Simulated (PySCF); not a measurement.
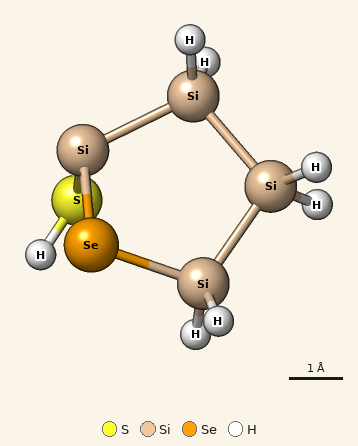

**Figure 1.** The input geometry (ball-and-stick view, seen at a tilt). Bond lengths as drawn: H–S 1.32 Å, H–Si 1.46 to 1.47 Å, Se–Si 2.31 to 2.37 Å, Si–Si 2.34 to 2.36 Å and S–Si 2.20 Å.

**Si4H7SeS: EPR calculation**

System: Si4H7SeS, multiplicity 2.
Method: UKS B3LYP, def2-TZVP-core on Se, pcH-1 on H S Si, non-relativistic, mean-field spin-orbit, GIAO (PySCF 2.14.0).

It belongs to a series of runs on one base structure; here: H removed from Si.

### Output
```
UKS, coarse grid
  cycle   1  E = -3962.02278536  |g| = 1.45e+00
  cycle   2  E = -3962.00531902  |g| = 5.38e-01
  cycle   3  E = -3962.01908284  |g| = 3.43e-01
  cycle   4  E = -3962.08064061  |g| = 1.03e-01
  cycle   5  E = -3962.08593785  |g| = 1.36e-02
  cycle   6  E = -3962.08603064  |g| = 6.53e-03
  cycle   7  E = -3962.08606246  |g| = 1.55e-03
  cycle   8  E = -3962.08606342  |g| = 6.10e-04
UKS, final grid
  cycle   1  E = -3962.08607879  |g| = 6.42e-04
  cycle   2  E = -3962.08607843  |g| = 1.05e-03
  cycle   3  E = -3962.08607910  |g| = 6.93e-05
  cycle   4  E = -3962.08607910  |g| = 4.77e-05
  cycle   5  E = -3962.08607910  |g| = 1.69e-05
E = -3962.08607910 Eh   <S^2> = 0.7527 (exact 0.7500)
g shifts (ppm)      1          2          3
  rmc          -178       -178       -178
  gc             24         95         68
  oz_so        1108       5932      20427
  total         956       5850      20319
hyperfine (MHz)  atom isotope    a_iso     a_fc   dipolar eigenvalues
    0   33S       6.88       6.34    -19.47    -17.98     37.45
    1  29Si    -589.64    -589.77   -128.86     63.85     65.02
    2  29Si     -74.35     -74.42    -24.81     11.53     13.28
    3  29Si     -35.05     -35.28     -6.70      2.99      3.72
    4  29Si     -21.64     -21.62     -7.67      3.76      3.91
    5  77Se     137.08     134.43    -24.86    -22.42     47.28
    6    1H      -5.62      -5.76     -4.43     -0.32      4.75
    7    1H      -5.17      -5.16     -2.48     -1.14      3.61
    8    1H       0.03       0.01     -2.31     -0.76      3.07
    9    1H      10.43      10.45     -0.84     -0.28      1.12
   10    1H       4.93       4.95     -0.81     -0.35      1.16
   11    1H       9.18       9.19     -1.06     -0.09      1.16
   12    1H       1.65       1.64     -1.03     -0.24      1.26
```

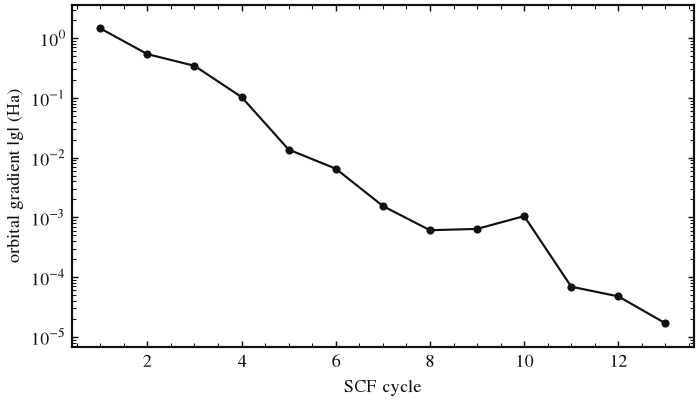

**Figure 2.** Convergence of the self-consistent field: orbital gradient |g| against the SCF cycle. All cycles printed in the log are drawn one after another.

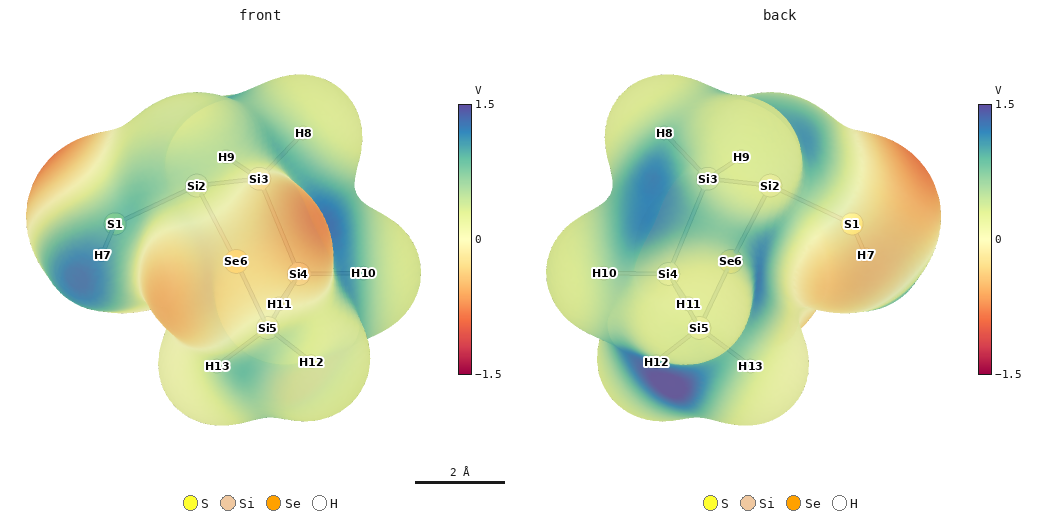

**Figure 3.** The molecular electrostatic potential painted on the density surface at 0.002 e/bohr³, seen at a tilt and from behind; the colour scale runs from red (negative) to blue (positive).

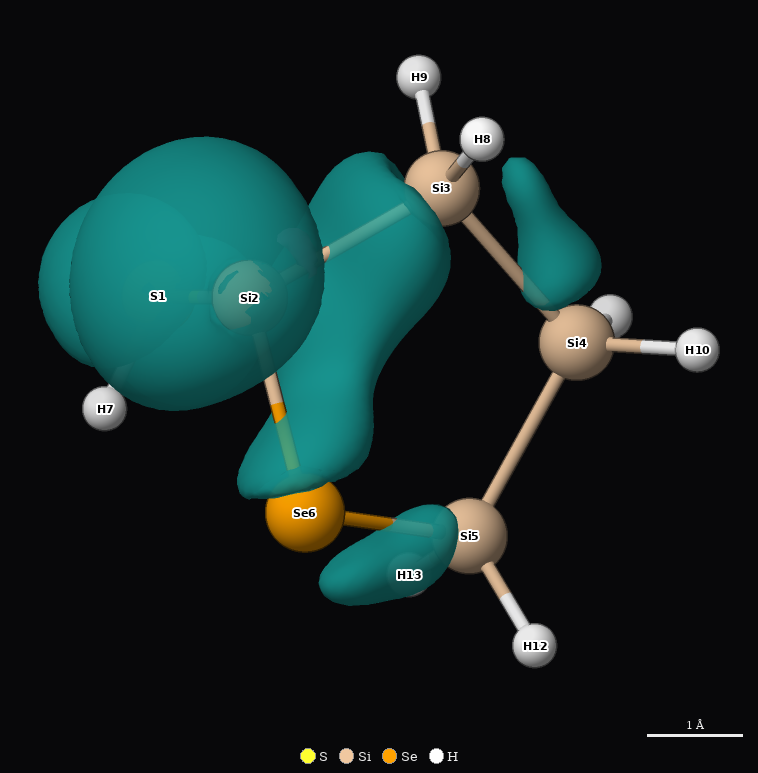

**Figure 4.** Isosurfaces of the spin density (α minus β) at +0.01 (teal) and −0.01 e/Å³ (pink), seen at a tilt. The unpaired spin (1 electron) lies mostly on Si2 (about 0.6), S1 (about 0.2) and Si3 (about 0.1), in electrons by Hirshfeld's partition.

This output came from the following input.

### Input
```
{"job": {"kind": "epr", "basis": "pcH-1"}, "charge": 0, "multiplicity": 2}
S      2.753030     0.076933     1.226793
Si     1.404884    -1.533989     0.558678
Si     0.723080    -0.830764    -1.592345
Si    -1.013050     0.695955    -1.169078
Si    -1.444024     0.623910     1.130132
Se    -0.496543    -1.316877     1.958143
H      2.417109     0.001485     2.503968
H      0.307342    -2.037966    -2.315193
H      1.872923    -0.301024    -2.326905
H     -2.225361     0.370782    -1.929215
H     -0.664057     2.069445    -1.547831
H     -2.820207     0.480596     1.586611
H     -0.819514     1.702001     1.898513
```

The first line tells a small driver script what to run in PySCF; the rest is the geometry in Å.

Launch command:
```bash
OMP_NUM_THREADS=1 python <driver script> task.json out
```

### Summary

- outcome: converged
- total energy: −3962.086079 hartree
- ⟨S²⟩: 0.753
- isotropic g: 2.0114
- hardware: 1 CPU thread, shared host
- wall time: 6.1 min
- peak memory: 1.6 GiB

Hardware: one thread of Arm Neoverse V1. The machine was shared with other jobs.
